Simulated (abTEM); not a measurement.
# Simulated microscope pictures of Mn₃GaC along [001]

Mn₃GaC (space group Pm3̄m, No. 221); a = 3.819 Å. Multislice simulation (abTEM) with 100 keV electrons focused to a probe of 25 mrad half-angle, through 15 Å of crystal along [001], averaged over 2 snapshots of vibrating atoms. The potential is that of free atoms plus the change by bonding from a density by PBE in GPAW (a 550 eV cutoff and 6 × 6 × 6 k-points). The annular bright-field detector collects from 12 to 25 mrad.

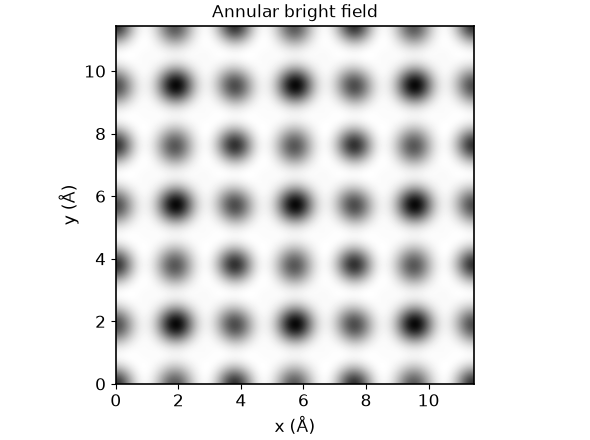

In the annular bright field atoms are dark: the Mn/C column lies about 27 % under the open gap, Ga about 22 % and Mn about 18 %. In the length of one repeat the Mn/C column holds two atoms and the Ga column one.

The run (abTEM, STEM image, Mn3GaC) took 6.8 s on 1 thread of Arm Neoverse V1, shared host.
